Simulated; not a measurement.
Consider VO2 (1T sheet).

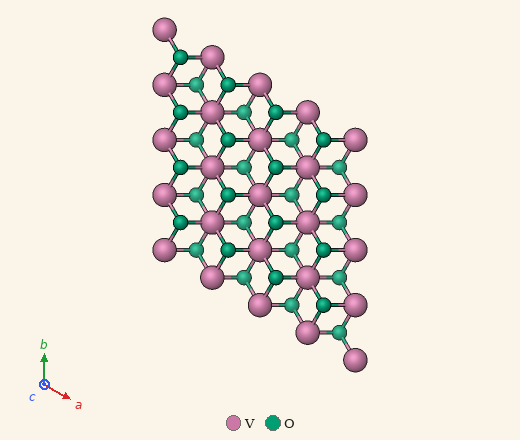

The structure (vanadium pink, oxygen teal). 4×4×1 cells are drawn. Some periodic images of atoms are drawn too.

The cell holds 3 atoms: 1 V and 2 O. Cell: a = 2.785 Å, b = 2.785 Å, c = 28.557 Å, α = 90.0°, β = 90.0°, γ = 120.0°. Vacuum lies along c.

```xyz
3
Lattice="1.9692 -1.9692 0.0000 -1.9692 0.0000 -1.9692 16.4876 16.4876 -16.4876" Properties=species:S:1:pos:R:3
V     5.3055    5.3055   -5.3055
O     5.2369    5.2369   -7.2061
O     5.3740    3.4048   -5.3740
```

The structure was relaxed with LDA. The structure was generated from a model, not taken from a measurement. The runs that relaxed it are not among those shown. The program's search for lower electronic states was switched off, so nothing shows that the state found is the lowest. PAW set soft_2, made with PBE.

A constrained-RPA run (non-magnetic LDA; V d, bands v1 to c4, 6×6×1 mesh, medium accuracy) builds 5 functions on bands 4.5 eV wide, with 1.0 electrons in the window. The bare on-site interaction is 16.5 eV and the bare J 0.53 eV.

Question: Estimate U, U′ and J.

On the V d shell, U = 4.41 eV (27 % of the bare value), U′ = 3.58 eV, J = 0.39 eV.

The parent state is non-magnetic and the interaction static (zero frequency); U depends on the window and the orbitals, so it belongs to this model alone.

Cost of the run (SCF and constrained RPA, LDA, VO2, 3 atoms, k-mesh 9×9×1, cutoff 420 eV, screening k-mesh 6×6×1): 32 s of wall time on 8 threads of Arm Neoverse V2, shared host.

[Paths, hosts, dates, memory and timing lines, banners, echoed tables and standing remarks are left out of the program output.]

[Logs are printed without paths, hosts, clocks, repeated set-up lines and the standing remarks that a program may print on its own settings, such as how far it seeks lower states.]

[Runs of the session that timed out or met a known fault of the program may be left out.]

[Hosts, paths, dates, database ids (printed as entryN), source tags and the programs' standing remarks are cut or masked in the printed files.]
